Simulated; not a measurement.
```sh
dft run in.yaml --threads 2 --pin off --events-out ev --progress --plain --max-ram 4352MiB
```

```yaml
crystal:
  periodic: [false, false, false]
  atoms:
    - {symbol: B, position_ang: [-0.773012, 0.837287, 1.199144]}
    - {symbol: Si, position_ang: [0.779648, -0.202457, 0.535993]}
    - {symbol: C, position_ang: [0.489025, -0.356489, -1.367224]}
    - {symbol: O, position_ang: [0.111230, -0.313189, -2.424383]}
    - {symbol: H, position_ang: [-1.764578, 0.180541, 0.996704]}
    - {symbol: H, position_ang: [-0.719395, 1.932695, 0.696439]}
    - {symbol: H, position_ang: [2.160167, 0.343135, 0.373084]}
    - {symbol: H, position_ang: [0.957739, -1.673683, 0.719949]}
    - {symbol: H, position_ang: [-0.401546, 0.815442, 2.364743]}
basis:
  gaussian: {orbitals: def2-TZVPP}
hamiltonian: {xc: r2scan, dispersion: d4}
```

What structure does this define?

The molecule is CH₅BOSi. The point group is Cs.

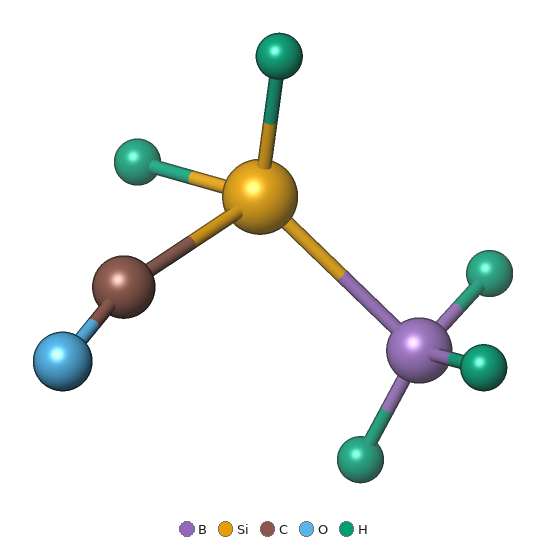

Timing: the r2SCAN-D4/def2-TZVPP run behind this (9 atoms in its input) took 4.9 s (wall time) on 2 threads of Arm Neoverse V2. The host was shared with other jobs. The program was a development build.
